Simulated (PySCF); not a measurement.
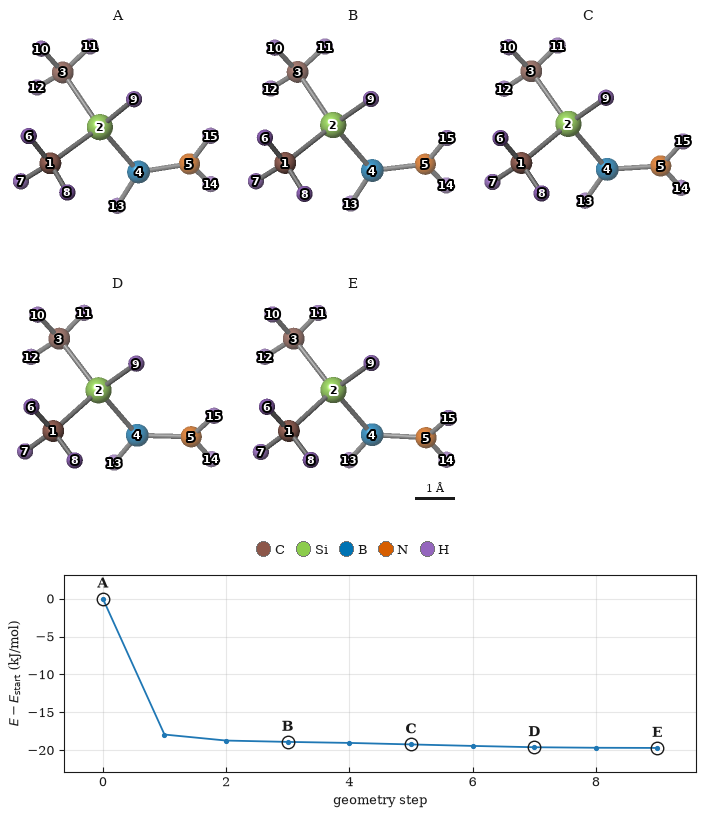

Frames of a relaxation of C2H10BNSi, marked on the history of the run. The picture is a ball-and-stick view, seen at a tilt.

The start comes from GFN2-xTB. Its atoms were then displaced at random by about 0.01 Å.

All numbers below come from PySCF 2.14.0, density-fitted response routines, PBE0-D3(BJ)/def2-SVP geometry optimisation, gas phase. 

### What happens along the run?

H15 moves most after the best rigid fit: 0.51 Å. Largest moves by element: H 0.51 Å, N 0.22 Å, B 0.16 Å, Si 0.14 Å, C 0.12 Å. Near-neighbour distances that change, for instance: C1–H8 1.054 → 1.101 Å, B4–N5 1.347 → 1.390 Å, B4–H13 1.179 → 1.216 Å, Si2–C3 1.923 → 1.892 Å. Bond angles that change, for instance: B4–Si2–H9 114.1° → 109.9°, C3–Si2–H9 104.1° → 107.9°, C1–Si2–B4 114.3° → 110.8°. Among other motions, groups turn about Si2–B4 by about 20°. Over 9 geometry steps the energy falls by 19.7 kJ/mol. The run took 58 s on 1 thread of Arm Neoverse V1, on a shared host. From step 0 to 3: H15 moves most (0.11 Å), energy −18.9 kJ/mol. From step 3 to 5: H15 moves most (0.12 Å), energy −0.33 kJ/mol. From step 5 to 7: H15 moves most (0.21 Å), energy −0.37 kJ/mol. From step 7 to 9: H13 moves most (0.09 Å), energy −0.09 kJ/mol.
